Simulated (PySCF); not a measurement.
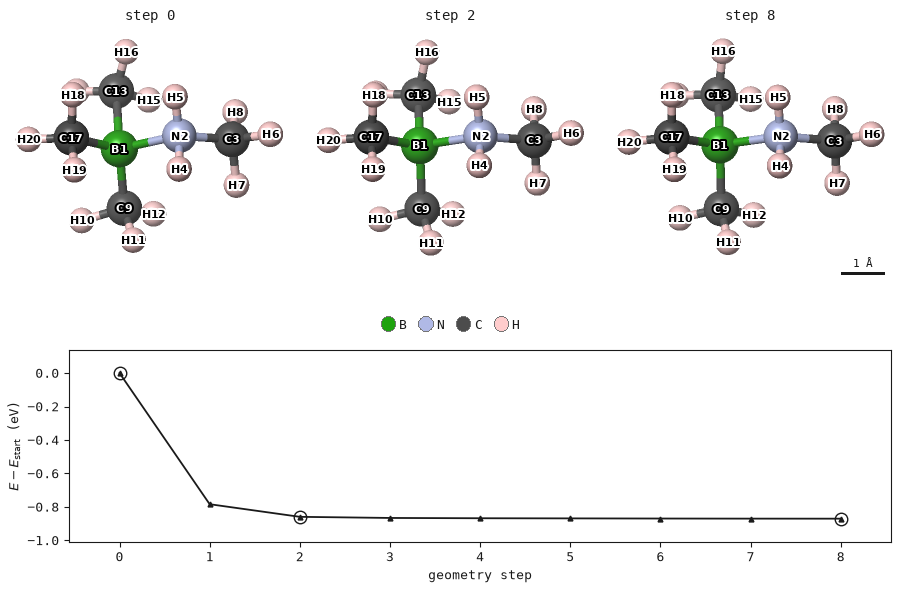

Frames of a relaxation of C4H14BN, marked on the history of the run. The picture is a ball-and-stick view, seen at a tilt.

The start comes from GFN2-xTB. Its atoms were then displaced at random by about 0.03 Å.

Computed with PySCF 2.14.0, density-fitted response routines, PBE0-D3(BJ)/def2-SVP geometry optimisation, gas phase. 

### Describe the path.

Over 8 geometry steps the energy falls by 0.870 eV. The atom that moves furthest after the best rigid fit is an H atom (0.13 Å). Largest moves by element: H 0.13 Å, B 0.10 Å, C 0.10 Å, N 0.04 Å. Among the contacts that change: B–C 1.796 → 1.622 Å, B–C 1.547 → 1.622 Å, C–H 1.033 → 1.103 Å, C–H 1.167 → 1.096 Å. Bond angles that change, for instance: H–N–H 114.3° → 105.8°, B–C–H 106.1° → 114.4°, C–B–C 119.3° → 112.8°. From step 0 to 2: a C atom moves most (0.11 Å), energy −0.859 eV. From step 2 to 8: an H atom moves most (0.10 Å), energy −0.011 eV.

Run time: the PBE0-D3(BJ)/def2-SVP geometry optimisation behind this (20 atoms in its input) took 1.7 min of wall time on one thread of Intel Xeon Platinum 8259CL, with a peak memory of 0.64 GiB. The host was shared with other jobs, which can slow a run.
